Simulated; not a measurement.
**An S vacancy in rocksalt PbS, 63 atoms, charge +2**

How high is the barrier for this jump? The start is relaxed, a band joins it to the far end, and PBEsol and HSE06 are the levels used.

Program: an electronic-structure code, PAW, plane waves. These are calculated values, not measurements.

## (1) The starting cell

63 atoms (31 S, 32 Pb); a = 11.800 Å, b = 11.800 Å, c = 11.800 Å, α = 90.00°, β = 90.00°, γ = 90.00°. All atoms were shaken off their sites by about 0.02 Å along each axis. Defect site 1: (0.250, 0.500, 0.500).

The runs, in order: (2) PBEsol relaxation at the single k point (¼, ¼, ¼), on 1 × NVIDIA GB200 with 8 threads of Arm Neoverse-V2; (3) HSE06 single point at the single k point (¼, ¼, ¼), on 1 × NVIDIA GB200 with 8 threads of Arm Neoverse-V2; (4) PBEsol band at the single k point (¼, ¼, ¼), on 1 × NVIDIA GB200 with 8 threads of Arm Neoverse-V2; (5) HSE06 single point at the single k point (¼, ¼, ¼), on 1 × NVIDIA GB200 with 8 threads of Arm Neoverse-V2.

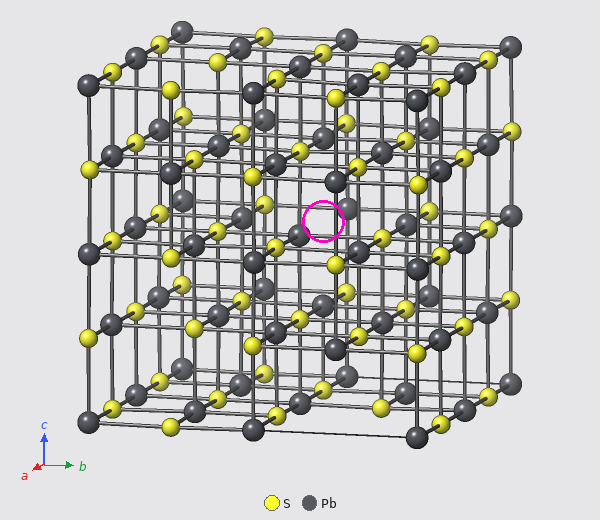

The starting cell, seen slightly off an axis (sulfur yellow, lead dark grey). Rings mark the defect. Atoms on faces are repeated.

## (2) Relaxation of the positions (PBEsol)

Contents of in.yaml:

```yaml
crystal:
  lattice:
    - [11.800000, 0.000000, 0.000000]
    - [0.000000, 11.800000, 0.000000]
    - [0.000000, 0.000000, 11.800000]
  atoms:
    - { symbol: S, position: [0.248389, 0.002315, 0.001719] }
    - { symbol: S, position: [0.251106, 0.002928, 0.500505] }
    - { symbol: S, position: [0.249483, 0.499851, 0.999488] }
    - { symbol: S, position: [0.749180, 0.000662, 0.999837] }
    - { symbol: S, position: [0.752093, 0.001579, 0.499482] }
    - { symbol: S, position: [0.751266, 0.501895, 0.002619] }
    - { symbol: S, position: [0.750327, 0.497722, 0.501929] }
    - { symbol: S, position: [0.000013, 0.249411, 0.997210] }
    - { symbol: S, position: [0.001401, 0.251102, 0.499428] }
    - { symbol: S, position: [0.998507, 0.752277, 0.996232] }
    - { symbol: S, position: [0.000728, 0.752176, 0.501494] }
    - { symbol: S, position: [0.500402, 0.250372, 0.000626] }
    - { symbol: S, position: [0.499579, 0.249415, 0.498793] }
    - { symbol: S, position: [0.501879, 0.748337, 0.997083] }
    - { symbol: S, position: [0.498940, 0.751232, 0.501065] }
    - { symbol: S, position: [0.001153, 0.999248, 0.249932] }
    - { symbol: S, position: [0.000507, 0.003374, 0.750232] }
    - { symbol: S, position: [0.000484, 0.499385, 0.249515] }
    - { symbol: S, position: [0.999414, 0.498756, 0.751186] }
    - { symbol: S, position: [0.497815, 0.999462, 0.249589] }
    - { symbol: S, position: [0.498696, 0.000592, 0.750361] }
    - { symbol: S, position: [0.502282, 0.500929, 0.249804] }
    - { symbol: S, position: [0.499312, 0.501271, 0.747799] }
    - { symbol: S, position: [0.249278, 0.251754, 0.252419] }
    - { symbol: S, position: [0.249902, 0.250079, 0.749345] }
    - { symbol: S, position: [0.248682, 0.750633, 0.250911] }
    - { symbol: S, position: [0.249342, 0.751344, 0.750508] }
    - { symbol: S, position: [0.748966, 0.249806, 0.249968] }
    - { symbol: S, position: [0.752451, 0.250466, 0.752319] }
    - { symbol: S, position: [0.751133, 0.751663, 0.249388] }
    - { symbol: S, position: [0.751610, 0.748537, 0.751701] }
    - { symbol: Pb, position: [0.998061, 0.998567, 0.999629] }
    - { symbol: Pb, position: [0.001320, 0.001465, 0.499897] }
    - { symbol: Pb, position: [0.998914, 0.500640, 0.999738] }
    - { symbol: Pb, position: [0.000722, 0.503545, 0.498213] }
    - { symbol: Pb, position: [0.500504, 0.002592, 0.001846] }
    - { symbol: Pb, position: [0.501510, 0.999807, 0.499216] }
    - { symbol: Pb, position: [0.500308, 0.501172, 0.999161] }
    - { symbol: Pb, position: [0.500902, 0.498187, 0.498654] }
    - { symbol: Pb, position: [0.248702, 0.247772, 0.002307] }
    - { symbol: Pb, position: [0.248391, 0.253677, 0.498327] }
    - { symbol: Pb, position: [0.247318, 0.750696, 0.000994] }
    - { symbol: Pb, position: [0.247856, 0.753864, 0.501667] }
    - { symbol: Pb, position: [0.751792, 0.252392, 0.003989] }
    - { symbol: Pb, position: [0.751154, 0.249464, 0.497335] }
    - { symbol: Pb, position: [0.750725, 0.749132, 0.996546] }
    - { symbol: Pb, position: [0.750857, 0.751161, 0.499570] }
    - { symbol: Pb, position: [0.247692, 0.998329, 0.251769] }
    - { symbol: Pb, position: [0.248137, 0.001878, 0.750344] }
    - { symbol: Pb, position: [0.252357, 0.500023, 0.250294] }
    - { symbol: Pb, position: [0.248739, 0.500547, 0.746348] }
    - { symbol: Pb, position: [0.753028, 0.998423, 0.251013] }
    - { symbol: Pb, position: [0.750191, 0.000035, 0.751397] }
    - { symbol: Pb, position: [0.753165, 0.498870, 0.250045] }
    - { symbol: Pb, position: [0.749222, 0.497747, 0.748186] }
    - { symbol: Pb, position: [0.004024, 0.248889, 0.249655] }
    - { symbol: Pb, position: [0.001480, 0.250334, 0.750679] }
    - { symbol: Pb, position: [0.999456, 0.751453, 0.249886] }
    - { symbol: Pb, position: [0.999355, 0.751811, 0.747783] }
    - { symbol: Pb, position: [0.499404, 0.252213, 0.249290] }
    - { symbol: Pb, position: [0.499345, 0.252867, 0.752814] }
    - { symbol: Pb, position: [0.496520, 0.750587, 0.250074] }
    - { symbol: Pb, position: [0.498309, 0.750245, 0.754233] }
  symmetry: { detect: false }
kpoints:
  mp_grid: { grid: [1, 1, 1], shift: [0.25, 0.25, 0.25] }
hamiltonian:
  xc: pbesol
total_charge: 2
scf:
  occupations: { method: fermi_dirac, width: 0.01 }
relax:
  f_tol: 0.03
  max_steps: 80
  escape_saddle: false
  adjacent_minimum: "off"
output:
  forces: true
  eigenvalues: true
  populations: true
  charged_corrections: { epsilon: 170 }
```

Run with:

```bash
> dft run in.yaml --threads 8 --pin off --max-ram 118750MiB --runs-dir r --events-out ev --progress --plain --backend cuda --devices 0, --max-vram 170GiB
```

From the report of the run (the log itself wasn't saved):

| item | value |
| --- | --- |
| plane waves | 31967 |
| k points | 1 |
| bands | 380 |
| electrons | 632 |
| SCF iterations of the last step | 3 |
| free energy (eV) | -403640.2471 |
| E at zero smearing (eV) | -403640.2471 |
| Fermi energy (eV) | 8.260 |
| largest force (eV/Å) | 0.030 on atom 39 |
| monopole term (eV) | 0.041 |

It took 4 s on 1 × NVIDIA GB200 with 8 threads of Arm Neoverse-V2, shared host; peak host memory 2 GiB.

Step by step:

```csv
accepted step,energy change (eV),largest force component (eV/Å),SCF cycles
1,0.000,0.476,8
2,-0.495,0.189,7
3,-0.541,0.107,6
4,-0.556,0.029,6
5,-0.556,0.029,3
```

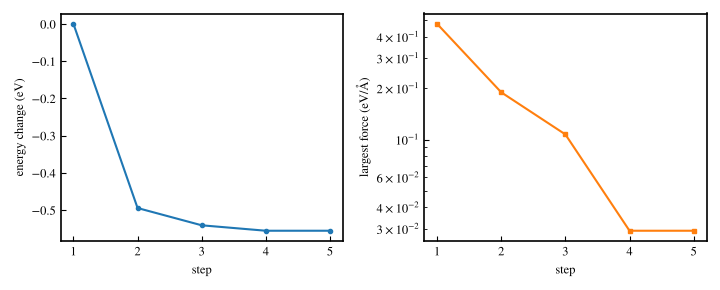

Energy and largest force component along the relaxation.

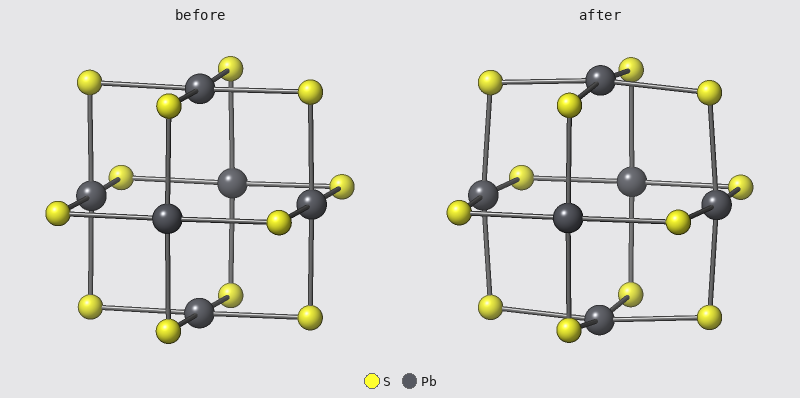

The atoms within about 4 Å of the defect, before and after.

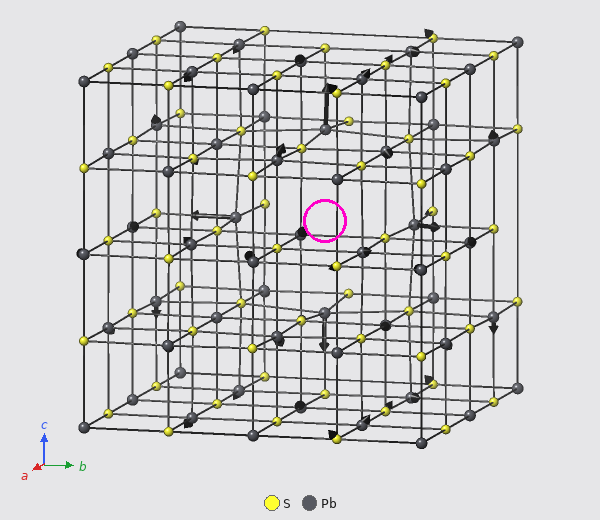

The relaxed cell; black arrows show the larger shifts of the atoms, drawn 7 times longer.

Distances from the vacant site:

| atom | before (Å) | after (Å) | own shift (Å) |
| --- | --- | --- | --- |
| Pb51 | 2.907 | 3.131 | 0.229 |
| Pb41 | 2.907 | 3.133 | 0.227 |
| Pb35 | 2.942 | 3.137 | 0.209 |
| Pb39 | 2.961 | 3.137 | 0.193 |
| Pb50 | 2.947 | 3.141 | 0.203 |
| Pb43 | 2.996 | 3.141 | 0.159 |

Top filled level 7.888 eV, lowest empty level 8.632 eV: 0.74 eV apart at the single k point (¼, ¼, ¼).

## (3) HSE06 single point

Contents of in.yaml:

```yaml
crystal:
  lattice:
    - [11.800000, 0.000000, 0.000000]
    - [0.000000, 11.800000, 0.000000]
    - [0.000000, 0.000000, 11.800000]
  atoms:
    - { symbol: S, position: [0.250080, 0.000614, 0.999961] }
    - { symbol: S, position: [0.250040, 0.000454, 0.500032] }
    - { symbol: S, position: [0.250179, 0.500665, 0.999599] }
    - { symbol: S, position: [0.750071, 0.000773, 0.000125] }
    - { symbol: S, position: [0.749999, 0.000608, 0.500131] }
    - { symbol: S, position: [0.750117, 0.500744, 0.000237] }
    - { symbol: S, position: [0.750015, 0.500665, 0.500222] }
    - { symbol: S, position: [0.999824, 0.250545, 0.999071] }
    - { symbol: S, position: [0.000882, 0.251373, 0.498837] }
    - { symbol: S, position: [0.001234, 0.749667, 0.000130] }
    - { symbol: S, position: [0.001502, 0.749202, 0.500117] }
    - { symbol: S, position: [0.499033, 0.251734, 0.000115] }
    - { symbol: S, position: [0.498736, 0.251694, 0.500143] }
    - { symbol: S, position: [0.500447, 0.750938, 0.001144] }
    - { symbol: S, position: [0.499345, 0.749448, 0.501504] }
    - { symbol: S, position: [0.999778, 0.999428, 0.249902] }
    - { symbol: S, position: [0.001093, 0.000439, 0.749080] }
    - { symbol: S, position: [0.000942, 0.499167, 0.251108] }
    - { symbol: S, position: [0.001400, 0.500374, 0.748830] }
    - { symbol: S, position: [0.498996, 0.000720, 0.251016] }
    - { symbol: S, position: [0.500361, 0.001837, 0.750201] }
    - { symbol: S, position: [0.498782, 0.500860, 0.251338] }
    - { symbol: S, position: [0.499233, 0.502145, 0.749180] }
    - { symbol: S, position: [0.248373, 0.251486, 0.250973] }
    - { symbol: S, position: [0.249879, 0.251759, 0.748812] }
    - { symbol: S, position: [0.250172, 0.749205, 0.251359] }
    - { symbol: S, position: [0.251792, 0.749569, 0.749092] }
    - { symbol: S, position: [0.748637, 0.250567, 0.250021] }
    - { symbol: S, position: [0.749932, 0.251730, 0.749204] }
    - { symbol: S, position: [0.750126, 0.749769, 0.251216] }
    - { symbol: S, position: [0.751414, 0.750912, 0.750397] }
    - { symbol: Pb, position: [0.997919, 0.999479, 0.999134] }
    - { symbol: Pb, position: [0.994894, 0.998039, 0.499235] }
    - { symbol: Pb, position: [0.994992, 0.499782, 0.998381] }
    - { symbol: Pb, position: [0.984171, 0.497214, 0.498092] }
    - { symbol: Pb, position: [0.502142, 0.001775, 0.000980] }
    - { symbol: Pb, position: [0.505115, 0.002826, 0.500767] }
    - { symbol: Pb, position: [0.505101, 0.501550, 0.001826] }
    - { symbol: Pb, position: [0.515823, 0.503692, 0.502561] }
    - { symbol: Pb, position: [0.249261, 0.245581, 0.998353] }
    - { symbol: Pb, position: [0.246866, 0.234535, 0.498008] }
    - { symbol: Pb, position: [0.250926, 0.755681, 0.001415] }
    - { symbol: Pb, position: [0.253380, 0.766176, 0.501713] }
    - { symbol: Pb, position: [0.748919, 0.248560, 0.999091] }
    - { symbol: Pb, position: [0.747707, 0.245463, 0.499367] }
    - { symbol: Pb, position: [0.751288, 0.752807, 0.000941] }
    - { symbol: Pb, position: [0.752572, 0.755517, 0.500657] }
    - { symbol: Pb, position: [0.249122, 0.999066, 0.244840] }
    - { symbol: Pb, position: [0.250837, 0.001906, 0.755000] }
    - { symbol: Pb, position: [0.247622, 0.498575, 0.233862] }
    - { symbol: Pb, position: [0.252401, 0.502542, 0.765308] }
    - { symbol: Pb, position: [0.748890, 0.999842, 0.247947] }
    - { symbol: Pb, position: [0.751121, 0.001462, 0.752150] }
    - { symbol: Pb, position: [0.748184, 0.499876, 0.245159] }
    - { symbol: Pb, position: [0.751760, 0.501349, 0.755362] }
    - { symbol: Pb, position: [0.996837, 0.247613, 0.247195] }
    - { symbol: Pb, position: [0.999136, 0.249449, 0.750167] }
    - { symbol: Pb, position: [0.999429, 0.750085, 0.249374] }
    - { symbol: Pb, position: [0.000698, 0.751076, 0.750580] }
    - { symbol: Pb, position: [0.499320, 0.250172, 0.249492] }
    - { symbol: Pb, position: [0.500667, 0.250955, 0.750755] }
    - { symbol: Pb, position: [0.501055, 0.751588, 0.249834] }
    - { symbol: Pb, position: [0.503210, 0.753634, 0.752741] }
  symmetry: { detect: false }
kpoints:
  mp_grid: { grid: [1, 1, 1], shift: [0.25, 0.25, 0.25] }
hamiltonian:
  xc: hse06
total_charge: 2
scf:
  occupations: { method: fermi_dirac, width: 0.01 }
output:
  forces: true
  eigenvalues: true
  populations: true
  charged_corrections: { epsilon: 170 }
  eigenstates: { kpoints: [[0.25, 0.25, 0.25]], e_range: [-6.0, 6.0], localisation: true }
```

Run with:

```bash
> dft run in.yaml --threads 8 --pin off --max-ram 118750MiB --runs-dir r --events-out ev --progress --plain --backend cuda --devices 0, --max-vram 170GiB
```

The log of this run was not kept. Its report gave:

```
                   item             value
            plane waves             31967
               k points                 1
                  bands               380
              electrons               632
         SCF iterations                27
   outer exchange loops                 3
       free energy (eV)      -409151.6339
E at zero smearing (eV)      -409151.6339
      Fermi energy (eV)             8.308
   largest force (eV/Å)  0.064 on atom 39
     monopole term (eV)             0.041
```

It took 30 s on 1 × NVIDIA GB200 with 8 threads of Arm Neoverse-V2, shared host; peak host memory 4.9 GiB.

Top filled level 7.704 eV, lowest empty level 8.912 eV: 1.21 eV apart at the single k point (¼, ¼, ¼).

The states next to the gap (eigenstates.tsv), from the top filled level:

```csv
level (eV),spin,filling,atoms sharing it,main element,its share,largest atom
-0.52,both,2.00,48.6,S,0.61,–
-0.51,both,2.00,45.2,S,0.61,–
-0.51,both,2.00,52.6,S,0.61,–
-0.21,both,2.00,40.4,S,0.71,–
-0.13,both,2.00,45.4,S,0.73,–
-0.13,both,2.00,45.5,S,0.73,–
0.00,both,2.00,52.3,S,0.64,–
1.21,both,0.00,13.3,Pb,0.70,Pb43 (0.11)
```

The largest force by HSE06 is only 0.06 eV/Å (on Pb39), so the positions lie close to this level's own in this cell.

## (4) Elastic band between the two sites

in.yaml, as its differences from that of step 3:

```diff
@@ -73,3 +73,3 @@
 hamiltonian:
-  xc: hse06
+  xc: pbesol
 total_charge: 2
@@ -77,7 +77,70 @@
   occupations: { method: fermi_dirac, width: 0.01 }
-output:
-  forces: true
-  eigenvalues: true
-  populations: true
-  charged_corrections: { epsilon: 170 }
-  eigenstates: { kpoints: [[0.25, 0.25, 0.25]], e_range: [-6.0, 6.0], localisation: true }
+neb:
+  images: 5
+  f_tol: 0.06
+  max_iterations: 90
+  relax_end_points: true
+  final_atoms:
+    - { symbol: S, position: [0.250080, 0.000614, 0.999961] }
+    - { symbol: S, position: [0.250040, 0.000454, 0.500032] }
+    - { symbol: S, position: [0.250179, 0.500665, 0.999599] }
+    - { symbol: S, position: [0.750071, 0.000773, 0.000125] }
+    - { symbol: S, position: [0.749999, 0.000608, 0.500131] }
+    - { symbol: S, position: [0.750117, 0.500744, 0.000237] }
+    - { symbol: S, position: [0.750015, 0.500665, 0.500222] }
+    - { symbol: S, position: [0.999824, 0.250545, 0.999071] }
+    - { symbol: S, position: [0.000882, 0.251373, 0.498837] }
+    - { symbol: S, position: [0.001234, 0.749667, 0.000130] }
+    - { symbol: S, position: [0.001502, 0.749202, 0.500117] }
+    - { symbol: S, position: [0.499033, 0.251734, 0.000115] }
+    - { symbol: S, position: [0.250000, 0.500000, 0.500000] }
+    - { symbol: S, position: [0.500447, 0.750938, 0.001144] }
+    - { symbol: S, position: [0.499345, 0.749448, 0.501504] }
+    - { symbol: S, position: [0.999778, 0.999428, 0.249902] }
+    - { symbol: S, position: [0.001093, 0.000439, 0.749080] }
+    - { symbol: S, position: [0.000942, 0.499167, 0.251108] }
+    - { symbol: S, position: [0.001400, 0.500374, 0.748830] }
+    - { symbol: S, position: [0.498996, 0.000720, 0.251016] }
+    - { symbol: S, position: [0.500361, 0.001837, 0.750201] }
+    - { symbol: S, position: [0.498782, 0.500860, 0.251338] }
+    - { symbol: S, position: [0.499233, 0.502145, 0.749180] }
+    - { symbol: S, position: [0.248373, 0.251486, 0.250973] }
+    - { symbol: S, position: [0.249879, 0.251759, 0.748812] }
+    - { symbol: S, position: [0.250172, 0.749205, 0.251359] }
+    - { symbol: S, position: [0.251792, 0.749569, 0.749092] }
+    - { symbol: S, position: [0.748637, 0.250567, 0.250021] }
+    - { symbol: S, position: [0.749932, 0.251730, 0.749204] }
+    - { symbol: S, position: [0.750126, 0.749769, 0.251216] }
+    - { symbol: S, position: [0.751414, 0.750912, 0.750397] }
+    - { symbol: Pb, position: [0.997919, 0.999479, 0.999134] }
+    - { symbol: Pb, position: [0.994894, 0.998039, 0.499235] }
+    - { symbol: Pb, position: [0.994992, 0.499782, 0.998381] }
+    - { symbol: Pb, position: [0.984171, 0.497214, 0.498092] }
+    - { symbol: Pb, position: [0.502142, 0.001775, 0.000980] }
+    - { symbol: Pb, position: [0.505115, 0.002826, 0.500767] }
+    - { symbol: Pb, position: [0.505101, 0.501550, 0.001826] }
+    - { symbol: Pb, position: [0.515823, 0.503692, 0.502561] }
+    - { symbol: Pb, position: [0.249261, 0.245581, 0.998353] }
+    - { symbol: Pb, position: [0.246866, 0.234535, 0.498008] }
+    - { symbol: Pb, position: [0.250926, 0.755681, 0.001415] }
+    - { symbol: Pb, position: [0.253380, 0.766176, 0.501713] }
+    - { symbol: Pb, position: [0.748919, 0.248560, 0.999091] }
+    - { symbol: Pb, position: [0.747707, 0.245463, 0.499367] }
+    - { symbol: Pb, position: [0.751288, 0.752807, 0.000941] }
+    - { symbol: Pb, position: [0.752572, 0.755517, 0.500657] }
+    - { symbol: Pb, position: [0.249122, 0.999066, 0.244840] }
+    - { symbol: Pb, position: [0.250837, 0.001906, 0.755000] }
+    - { symbol: Pb, position: [0.247622, 0.498575, 0.233862] }
+    - { symbol: Pb, position: [0.252401, 0.502542, 0.765308] }
+    - { symbol: Pb, position: [0.748890, 0.999842, 0.247947] }
+    - { symbol: Pb, position: [0.751121, 0.001462, 0.752150] }
+    - { symbol: Pb, position: [0.748184, 0.499876, 0.245159] }
+    - { symbol: Pb, position: [0.751760, 0.501349, 0.755362] }
+    - { symbol: Pb, position: [0.996837, 0.247613, 0.247195] }
+    - { symbol: Pb, position: [0.999136, 0.249449, 0.750167] }
+    - { symbol: Pb, position: [0.999429, 0.750085, 0.249374] }
+    - { symbol: Pb, position: [0.000698, 0.751076, 0.750580] }
+    - { symbol: Pb, position: [0.499320, 0.250172, 0.249492] }
+    - { symbol: Pb, position: [0.500667, 0.250955, 0.750755] }
+    - { symbol: Pb, position: [0.501055, 0.751588, 0.249834] }
+    - { symbol: Pb, position: [0.503210, 0.753634, 0.752741] }
```

Run with:

```bash
> dft run in.yaml --threads 8 --pin off --max-ram 118750MiB --runs-dir r --events-out ev --progress --plain --backend cuda --devices 0, --max-vram 170GiB
```

From the report of the run (the log itself wasn't saved):

```csv
item,value
plane waves,31967
k points,1
bands,380
electrons,632
SCF iterations of the last step,6
free energy (eV),-403639.3798
E at zero smearing (eV),-403639.3798
Fermi energy (eV),8.410
largest force (eV/Å),0.024 on atom 13
```

It took 39 s on 1 × NVIDIA GB200 with 8 threads of Arm Neoverse-V2, shared host; peak host memory 3 GiB.

The converged band, image by image:

```csv
image,path (Å),energy (eV),S13: x,y,z (Å)
0,0.00,0.000,5.892,2.965,5.901
1,0.84,0.214,5.481,3.374,5.955
2,1.68,0.668,4.953,3.895,6.110
3,2.52,0.869,4.423,4.428,6.338
4,3.37,0.668,3.886,4.964,6.112
5,4.21,0.215,3.368,5.488,5.955
6,5.05,0.000,2.963,5.894,5.901
```

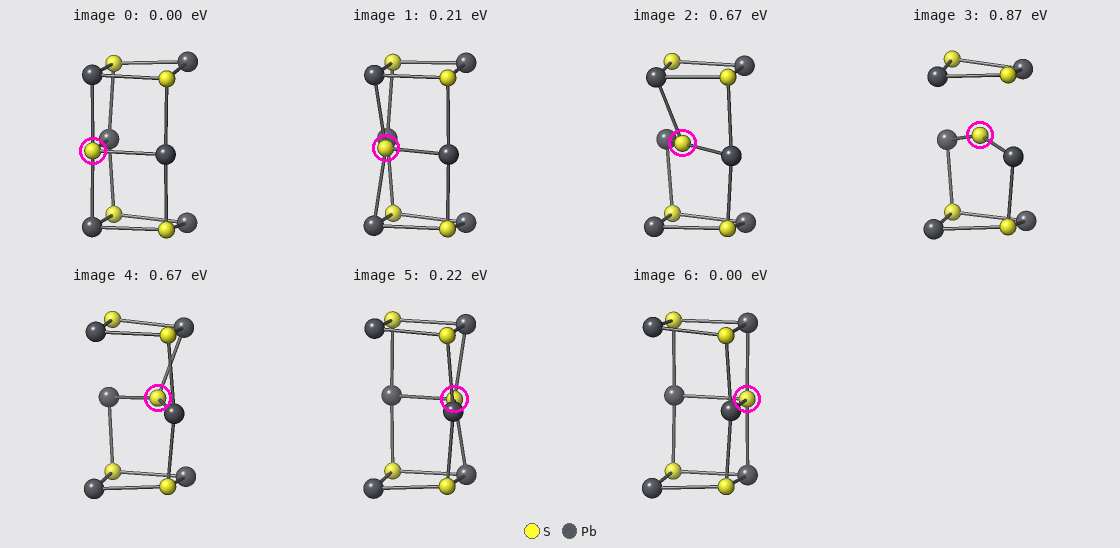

The atoms about the path in each image; S13 is ringed.

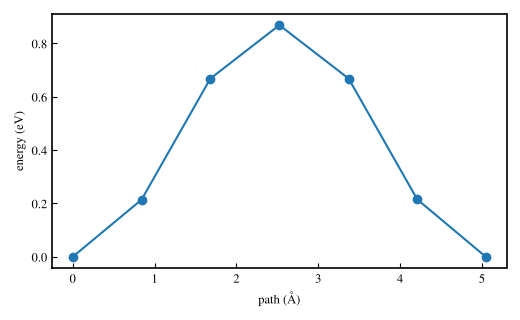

Energy along the path.

At the highest image the nearest atoms to S13 are Pb39 at 2.66 Å, Pb41 at 2.67 Å, Pb51 at 3.07 Å, Pb61 at 3.07 Å, S25 at 3.44 Å.

The barrier read from these images is 0.87 eV, at the single k point (¼, ¼, ¼) in a cell of 63 atoms; the order of the top was left open.

(Part 1 of 2 ends here.)
